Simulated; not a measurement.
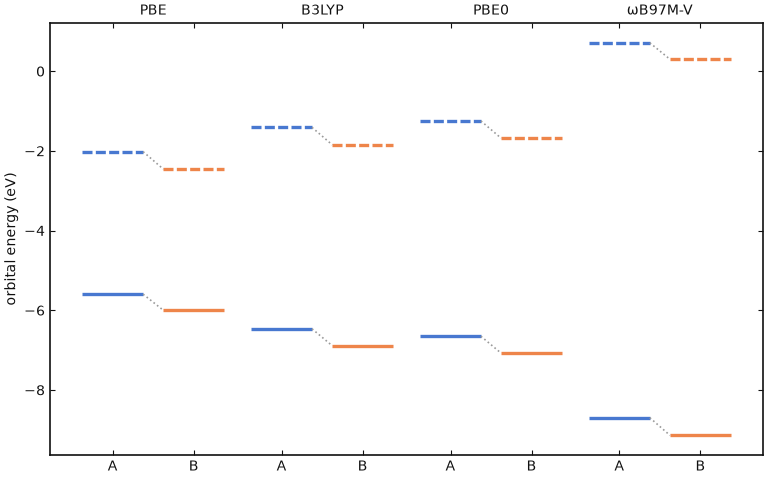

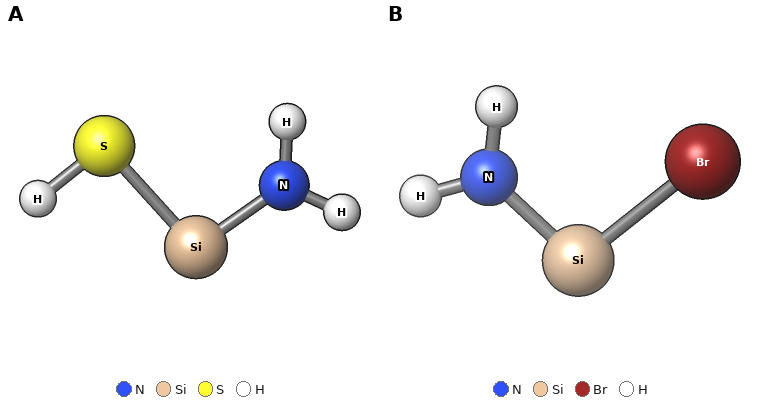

One change: A, SiNH₃S (SMILES N[Si]S), becomes B, SiNH₂Br (SMILES N[Si]Br). SH on Si is replaced by Br. HOMO (solid) and LUMO (dashed) computed in def2-TZVPP at PBE0-D4/def2-TZVP geometries, both minima by their frequencies, gas phase. Empty levels above zero depend strongly on the basis.

What does the change do to HOMO and LUMO?

Answer. PBE: the HOMO falls by 0.40 eV, the LUMO falls by 0.44 eV, and the separation goes from 3.58 to 3.54 eV. B3LYP: the HOMO falls by 0.43 eV, the LUMO falls by 0.44 eV, and the separation goes from 5.06 to 5.04 eV. PBE0: the HOMO falls by 0.43 eV, the LUMO falls by 0.44 eV, and the separation goes from 5.40 to 5.39 eV. ωB97M-V: the HOMO falls by 0.45 eV, the LUMO falls by 0.42 eV, and the separation goes from 9.41 to 9.44 eV.

Do the functionals agree on the effect?

Answer. They agree on the direction for both levels; the HOMO shift lies between −0.45 and −0.40 eV and the LUMO shift between −0.44 and −0.42 eV, while the separations themselves differ by up to 5.9 eV between functionals.
